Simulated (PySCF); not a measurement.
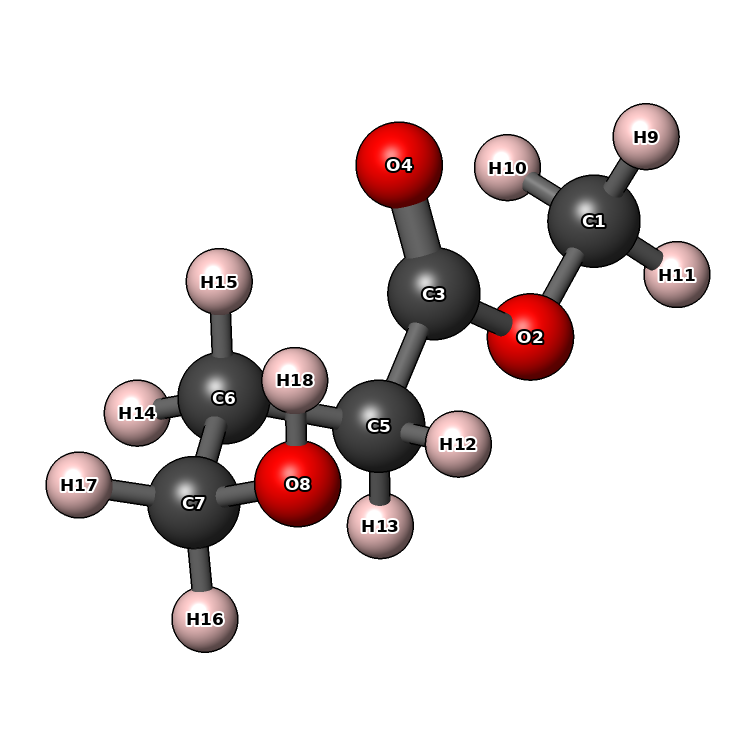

The thickness of each stick grows with its Mayer bond order. Computed geometry: GFN2-xTB optimisation. No frequency run is at hand to confirm it as a minimum. Method: PBE0/pcSseg-1 (PySCF 2.14.0).

> Which bond between heavy atoms has the highest Mayer bond order?

C3–O4, 1.94, at a length of 1.203 Å.

List the Mayer bond orders of C1–O2, O2–C3, C3–O4, C3–C5, C5–C6, C6–C7, C7–O8 (bonds between heavy atoms, one of each equivalent set).

| bond | Mayer order | length (Å) |
| --- | --- | --- |
| C1–O2 | 0.87 | 1.421 |
| O2–C3 | 1.10 | 1.339 |
| C3–O4 | 1.94 | 1.203 |
| C3–C5 | 0.97 | 1.509 |
| C5–C6 | 1.01 | 1.528 |
| C6–C7 | 1.05 | 1.530 |
| C7–O8 | 0.95 | 1.407 |

Time and hardware: the PBE0/pcSseg-1 NMR shielding run behind this (18 atoms in its input) needed 25 s (wall time) on one thread of Arm Neoverse V1, with a peak memory of 0.83 GiB. The host was shared with other jobs, which can slow a run.
